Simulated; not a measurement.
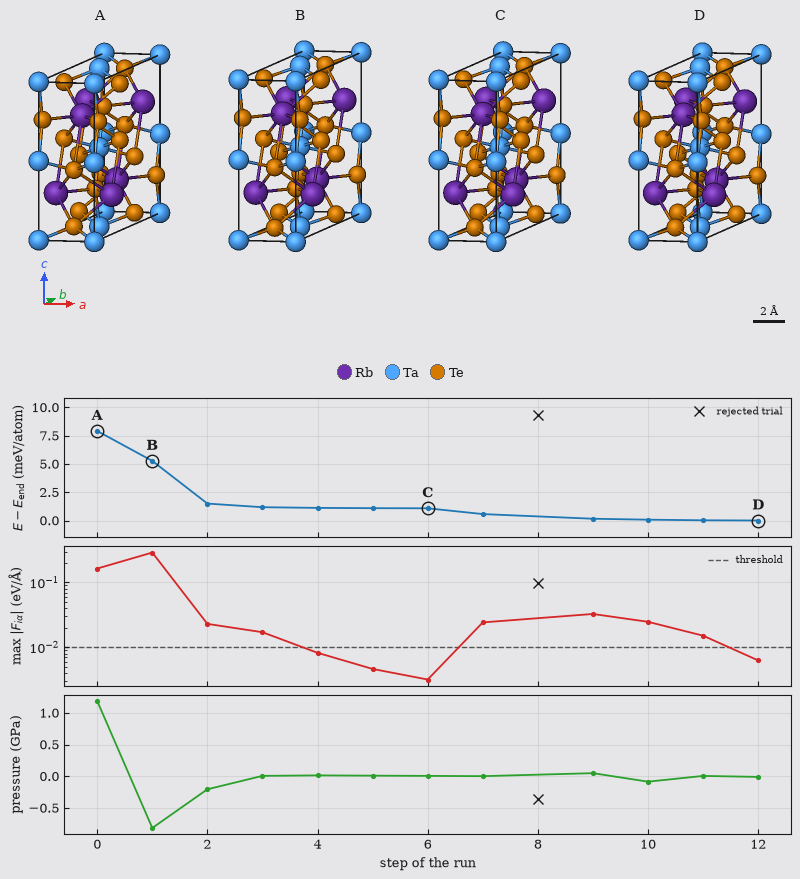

Frames of a relaxation of crystalline RbTaTe₃ (built on the NaFeF3-63 type type), marked on the history of the run. The picture is a ball-and-stick view of the conventional cell (2 times the calculation's cell), seen slightly off an axis. Lengths and directions refer to the drawn axes.

Method: DFT, r2SCAN+rVV10, plane waves, PAW. (plane-wave cutoff 500 eV; k-point mesh 6 × 6 × 2; occupations fermi dirac; smearing width 0.03 eV; no spin polarisation; cell and atoms relaxed; force threshold 0.01 eV/Å; at most 120 steps)

Question: Describe the path.

Answer: The run was cut off at its time limit before the relaxation converged, so the last structure is only a point on the way. Over 11 accepted moves (12 points after the start) the energy falls by 7.9 meV per atom. Largest force component: 0.16 eV/Å at the start, 0.0063 eV/Å at the end. The pressure goes from 1.19 to −0.01 GPa. The line search rejected the trial step at point 8 of the run. The largest moves relative to the cell, 0.076 Å, are those of Rb atoms. Largest moves by element: Rb 0.076 Å, Te 0.067 Å. Ta stays in place. The drawn cell changes as follows: a 3.713 → 3.924 Å (+5.7 %), b 16.844 → 16.365 Å (−2.8 %), c 10.287 → 10.360 Å (+0.7 %); the volume changes by +3.4 %. Among the contacts that change: Rb–Te 3.519 → 3.553 Å, Rb–Te 3.919 → 3.887 Å, Ta–Te 2.752 → 2.779 Å, Rb–Te 3.642 → 3.632 Å. Among the angles between lasting bonds that change: Rb–Te–Ta 105.7° → 100.6°, Te–Ta–Te 84.9° → 89.8°, Te–Ta–Te 95.1° → 90.2°. The space group stays Cmcm (No. 63). From step 0 to 1: Te atoms move most (0.11 Å), volume +3.9 %, energy −2.6 meV per atom. From step 1 to 6: Te atoms move most (0.05 Å), volume −1.2 %, energy −4.2 meV per atom. From step 6 to 12: Te atoms move most (0.03 Å), volume +0.8 %, energy −1.1 meV per atom.

```csv
step,"E − E(0), meV/atom","largest force component, eV/Å","pressure, GPa","volume, Å³/atom",note
0,0.00,0.1640,1.19,32.167,
1,-2.65,0.2894,-0.82,33.409,
2,-6.42,0.0230,-0.21,33.179,
3,-6.74,0.0171,0.01,32.997,
4,-6.80,0.0082,0.01,32.966,
5,-6.82,0.0046,0.01,32.974,
6,-6.83,0.0032,0.01,32.995,
7,-7.34,0.0242,0.00,33.141,
8,1.44,0.0996,-0.37,33.540,rejected
9,-7.76,0.0327,0.05,33.160,
10,-7.84,0.0247,-0.09,33.315,
11,-7.89,0.0151,0.01,33.259,
12,-7.91,0.0063,-0.01,33.263,
```

Time and hardware: the r2SCAN+rVV10 relaxation behind this (10 atoms in its input) was stopped at its time limit after 7.6 min of wall time on 4 threads of Arm Neoverse V2, with a peak memory of 2.1 GiB. Launch command: `dft run input.yaml --threads 4 --pin off --max-ram 4608MiB --backend cpu --events-out ev --progress --plain --runs-dir out`. The host was shared, and the program was a development build.
